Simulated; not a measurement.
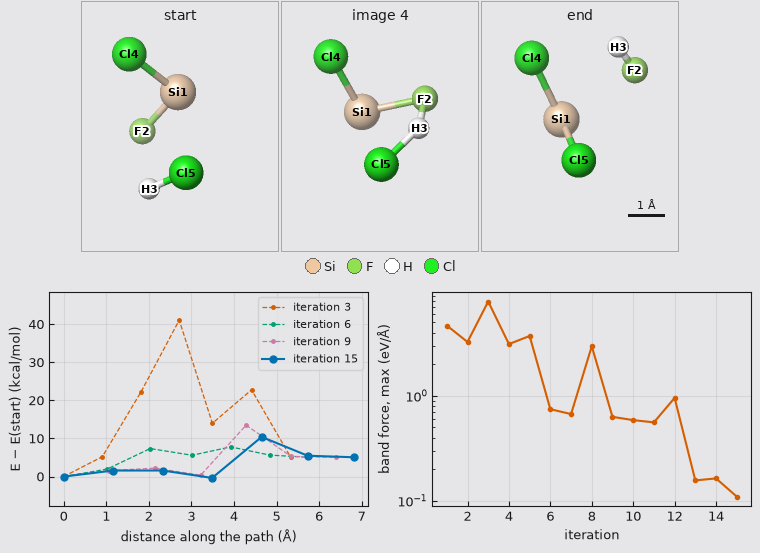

A search for the minimum-energy path of SiHCl2F, made up of SiClF and HCl by the nudged elastic band. Images are numbered from 0 (start) to 6 (end). The plot follows the band through its iterations. The picture is a ball-and-stick view, seen from a free direction.

Level of theory: RKS PBE0-D4/def2-SVP. Settings: 5 movable images; climbing image.

Judge this run.

Answer. The result isn't final. The run hit its time limit after 15 iterations, unconverged. The largest component of the band force went from 4.7 to 0.11 eV/Å. The barrier read from it is provisional, though the highest image hardly moved in the last two iterations. The largest force component is 0.84 eV/Å at the start and 0.29 eV/Å at the end; an end with forces this large is no minimum, and the barrier measured from it can be far off. The settings are unsound (end atoms swapped), so the numbers of this run aren't to be trusted. The first iteration put the highest image at 117.3 kcal/mol. Relative to the start the highest point is image 4 at +10.4 kcal/mol and the end lies at +5.1 kcal/mol, but the profile dips to −0.4 kcal/mol at image 3 on the way, so there may be more than one step; on an unconverged band the side maxima are provisional.

Limits of the set-up: the start holds two separate molecules, 2.7 Å apart at their closest, whose relative position is a soft coordinate.

The run behind this (5 atoms in its input) was stopped at its time limit after 2.5 min of wall time on 2 threads of Arm Neoverse V1. Command: `dft run in.yaml --threads 2 --pin off --events-out ev --progress --plain --max-ram 4352MiB`. The host was shared, so the time is rough. The program was a development build.
